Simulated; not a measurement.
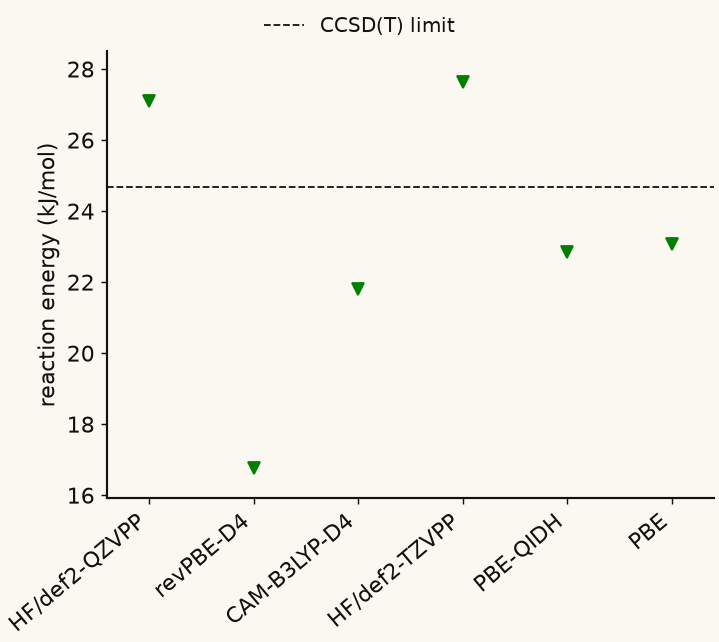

Electronic reaction energy of GaSiNH₆ ([NH2][GaH][SiH3]) + C₂H₉NSi (CC[SiH2]N) → C₂H₁₁NSi₂ (CC[SiH](N)[SiH3]) + GaNH₄ ([NH2][GaH2]) (SMILES in brackets) at several levels (functionals in def2-TZVPP unless a basis is named), isolated molecules at PBE0-D4 triple-zeta geometries, minima by their frequencies, no zero-point or thermal terms. The line is frozen-core CCSD(T) at the basis limit (MP2 extrapolated from triple and quadruple zeta, plus CCSD(T) less MP2 in a smaller set). PBE-QIDH holds a correlation term that converges slowly with the basis, so part of the distance to the limit is basis error. No dispersion term is added to PBE-QIDH and PBE.

What range do the values span, the line included?

From 16.8 kJ/mol (revPBE-D4) to 27.6 kJ/mol (HF/def2-TZVPP).

Give the values.

| level | kJ/mol | less CCSD(T) limit |
| --- | --- | --- |
| HF/def2-QZVPP | 27.1 | 2.4 |
| revPBE-D4 | 16.8 | −7.9 |
| CAM-B3LYP-D4 | 21.8 | −2.9 |
| HF/def2-TZVPP | 27.6 | 3.0 |
| PBE-QIDH | 22.9 | −1.8 |
| PBE | 23.1 | −1.6 |
| CCSD(T) limit | 24.7 | 0.0 |

Known limits of this run: no scalar relativity up to krypton; outer-core shells are correlated without core-valence functions, which makes the correlated values less sure; one conformer of each flexible molecule.
